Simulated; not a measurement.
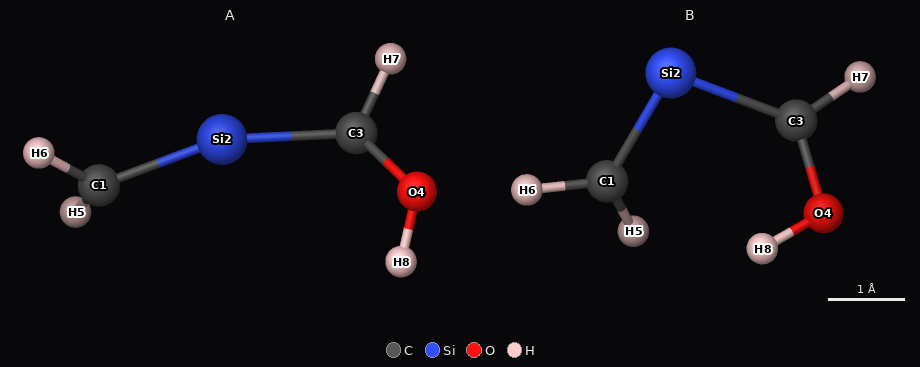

Two geometries of C₂H₄OSi, drawn at one scale. One is the start of a relaxation, the other its converged end. The picture is a ball-and-stick view, seen at a tilt.

Method: RKS PBE0-D4/def2-TZVP. Settings: force threshold 0.005 eV/Å; at most 200 steps.

### Which of the two is the end point?

Structure B is the relaxed one. Over 23 accepted moves (25 points after the start) the energy falls by 0.696 eV. Largest force component: 1.7 eV/Å at the start, 0.0041 eV/Å at the end. The line search rejected the trial steps at points 17, 21 of the run, counted from 0. The atom that moves furthest after the best rigid fit is H5 (1.38 Å). By element the largest moves are H 1.38 Å, Si 1.07 Å, O 0.98 Å, C 0.67 Å. Some distances before and after: C3–O4 1.419 → 1.299 Å, Si2–C3 1.785 → 1.880 Å, O4–H8 0.961 → 0.985 Å, C1–Si2 1.755 → 1.771 Å. Bond angles that change, for instance: C1–Si2–C3 159.9° → 92.3°, Si2–C3–H7 117.6° → 128.4°, Si2–C1–H5 119.2° → 126.0°. Cost: 76 s on 2 threads of Arm Neoverse V2 (shared host).
